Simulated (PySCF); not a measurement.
# One shape, several levels: doublet SiH2Cl

We compute a comparison of 4 runs (USVWN5/STO-3G, NEVPT2(3,3)/STO-3G, ROCCSD(T)/STO-3G, FCI/STO-3G) of doublet SiH2Cl. 

The results are computed with PySCF 2.14.0.

11 further runs of the same task are left out: 3 that didn't finish, 8 set aside as unsound or not needed.

**1. Starting point**

The species is SiH2Cl (4 atoms), meant as a doublet with charge 0. SMILES of the parent species: `[SiH2-]Cl`. The shape is that of a GFN2-xTB optimisation. That shape belongs to the parent species and isn't relaxed for this state.

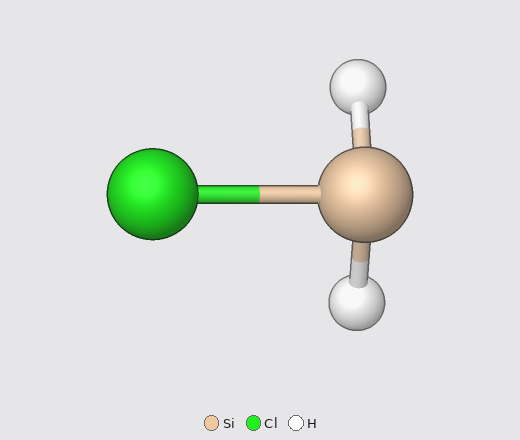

Viewed from a chosen angle; silicon light orange, chlorine green, hydrogen white.

**2. The energy at USVWN5/STO-3G (run 1)**

The input, input.py:

```python
from pyscf import gto, dft

molecule = gto.M(
    atom='''
Si    -0.487890     0.431230     0.253920
Cl     1.672110    -0.122480     0.774530
H     -0.971070    -0.977580     0.165380
H     -0.213160     0.668840    -1.193830
''',
    basis='sto-3g',
    verbose=3,
    spin=1,
    charge=0,
    max_memory=1860,
)

mf = dft.UKS(molecule)
mf.xc = 'svwn'
mf.conv_tol = 1e-10
mf.grids.level = 5
mf.kernel()
if not mf.converged:
    mf = mf.newton().run(mf.mo_coeff, mf.mo_occ)

etot = mf.e_tot
print('E(%s) = %.9f' % ('SVWN5', etot))
```

The run is started by

```
$ OMP_NUM_THREADS=1 python input.py
```

Standard output:

```text
converged SCF energy = -739.742364199148  <S^2> = 0.75063191  2S+1 = 2.0006318
E(SVWN5) = -739.742364199
```

Wall time 1.9 s (1 thread of Arm Neoverse V2, shared host); peak memory 0.14 GiB.

**3. A single-point energy at NEVPT2(3,3)/STO-3G (run 2)**

The input, calc.py:

```python
import numpy
from pyscf import gto, scf, mp, mcscf, mrpt

mol = gto.M(
    atom='Si -0.487890 0.431230 0.253920; Cl 1.672110 -0.122480 0.774530; H -0.971070 -0.977580 0.165380; H -0.213160 0.668840 -1.193830',
    spin=1,
    basis='sto-3g',
    max_memory=1860,
    verbose=3,
)

mf = scf.ROHF(mol)
mf.conv_tol = 1e-10
mf.kernel()
if not mf.converged:
    mf = mf.newton().run(mf.mo_coeff, mf.mo_occ)

pt = mp.MP2(scf.addons.convert_to_uhf(mf)).run()
noons, natorbs = mcscf.addons.make_natural_orbitals(pt)
print('natural occupations', numpy.round(noons[:40], 4))
cas = mcscf.CASSCF(mf, 3, 3)
cas.fix_spin_(ss=0.75)
cas.natorb = True
cas.kernel(natorbs)
e_pt2 = mrpt.NEVPT(cas).kernel()
etot = cas.e_tot + e_pt2
print('E = %.10f Eh' % etot)
```

The run is started by

```
$ OMP_NUM_THREADS=1 python calc.py
```

Standard output:

```text
converged SCF energy = -741.318114515042
E(UMP2) = -741.357911884188  E_corr = -0.0397973691453755
E(SCS-UMP2) = -741.363572591101  E_corr = -0.0454580760586342
natural occupations [2.     2.     2.     2.     2.     2.     2.     1.9998 1.9998 1.9998
 1.9996 1.9995 1.9985 1.991  1.9855 1.9848 1.0025 0.0147 0.013  0.0115]
CASSCF energy = -741.330006316259
CASCI E = -741.330006316259  E(CI) = -2.18694524834791  S^2 = 0.7500000
Sr    (-1)',   E = -0.00016157598674
Si    (+1)',   E = -0.00159146200858
Sijrs (0)  ,   E = -0.01779349799493
Sijr  (+1) ,   E = -0.00470925344652
Srsi  (-1) ,   E = -0.00253100564672
Srs   (-2) ,   E = -0.00031130917135
Sij   (+2) ,   E = -0.00143380872455
Sir   (0)' ,   E = -0.00310900369806
Nevpt2 Energy = -0.031640916677464
E = -741.3616472329 Eh
```

Run time: 0.93 s. Hardware: 1 thread of Arm Neoverse V2, shared host; peak memory 0.12 GiB.

**4. A single-point energy at ROCCSD(T)/STO-3G (run 3)**

The input, input.xyz:

```xyz
4
ClH2Si
Si    -0.487890     0.431230     0.253920
Cl     1.672110    -0.122480     0.774530
H     -0.971070    -0.977580     0.165380
H     -0.213160     0.668840    -1.193830
```

The input, job.py:

```python
from pyscf import gto, scf, cc

system = gto.Mole()
system.atom = 'input.xyz'
system.max_memory = 1860
system.verbose = 4
system.spin = 1
system.basis = 'sto-3g'
system.build()

mf = scf.ROHF(system)
mf.conv_tol = 1e-10
mf.kernel()
if not mf.converged:
    mf = mf.newton().run(mf.mo_coeff, mf.mo_occ)

mycc = cc.CCSD(mf, frozen=10)
mycc.kernel()
e_t = mycc.ccsd_t()
energy = mycc.e_tot + e_t
print('E(%s) = %.9f' % ('CCSD(T)', energy))
```

The run is started by

```
$ OMP_NUM_THREADS=1 python job.py
```

Standard output:

```text
PySCF version 2.14.0

[... 58 lines left out ...]
converged SCF energy = -741.318114515042
[... 1 line left out ...]
WARN: RCCSD method does not support ROHF method. ROHF object is converted to UHF object and UCCSD method is called.
[... 12 lines left out ...]
Init t2, MP2 energy = -0.0366766870207416
[... 14 lines left out ...]
UCCSD converged
[... 2 lines left out ...]
E(CCSD(T)) = -741.374938638
```

It took 0.72 s on 1 thread of Arm Neoverse V2, shared host; peak memory 0.12 GiB.

**5. A single-point energy at FCI/STO-3G (run 4)**

The input, calc.py:

```python
from pyscf import gto, scf, mcscf

mol = gto.Mole()
mol.atom = '''
Si    -0.487890     0.431230     0.253920
Cl     1.672110    -0.122480     0.774530
H     -0.971070    -0.977580     0.165380
H     -0.213160     0.668840    -1.193830
'''
mol.verbose = 3
mol.charge = 0
mol.spin = 1
mol.max_memory = 1860
mol.basis = 'sto-3g'
mol.build()

myscf = scf.ROHF(mol)
myscf.conv_tol = 1e-10
myscf.kernel()
if not myscf.converged:
    myscf = myscf.newton().run(myscf.mo_coeff, myscf.mo_occ)

cas = mcscf.CASCI(myscf, myscf.mo_coeff.shape[-1] - 10, (mol.nelec[0] - 10, mol.nelec[1] - 10))  # full CI above the frozen core
cas.fix_spin_(ss=0.75)
cas.kernel()
e_final = cas.e_tot
print('E(%s) = %.9f' % ('FCI', e_final))
```

The run is started by

```
$ OMP_NUM_THREADS=1 python calc.py
```

Standard output:

```text
converged SCF energy = -741.318114515042
CASCI E = -741.375341580865  E(CI) = -31.4722458405632  S^2 = 0.7500000
E(FCI) = -741.375341581
```

Wall time 0.93 s (1 thread of Arm Neoverse V2, shared host); peak memory 0.12 GiB.

**6. All runs side by side**

```
run               level  integration grid      active selection  energy (Eh)  dipole moment (D) of the reference  wall time
  1       USVWN5/STO-3G                 5                     –  -739.742364                                3.23      1.9 s
  2  NEVPT2(3,3)/STO-3G                 –  mp2 natural orbitals  -741.361647                                4.76     0.93 s
  3    ROCCSD(T)/STO-3G                 –                     –  -741.374939                                4.76     0.72 s
  4          FCI/STO-3G                 –                     –  -741.375342                                4.76     0.93 s
```

**7. Results**

| quantity | value |
| --- | --- |
| run 4: total energy | -741.37534 Eh |
| run 4: dipole moment (Hartree–Fock density) | 4.76 D |
| run 4: correlation energy (10 core orbitals frozen) | -57.2 mEh |

**Reading.** Against full CI in this basis: ROCCSD(T) +0.4 mEh. In runs 1, 2, 3, 4 the basis is minimal, so the values are rough. All runs together took 4.5 s, the longest 1.9 s.
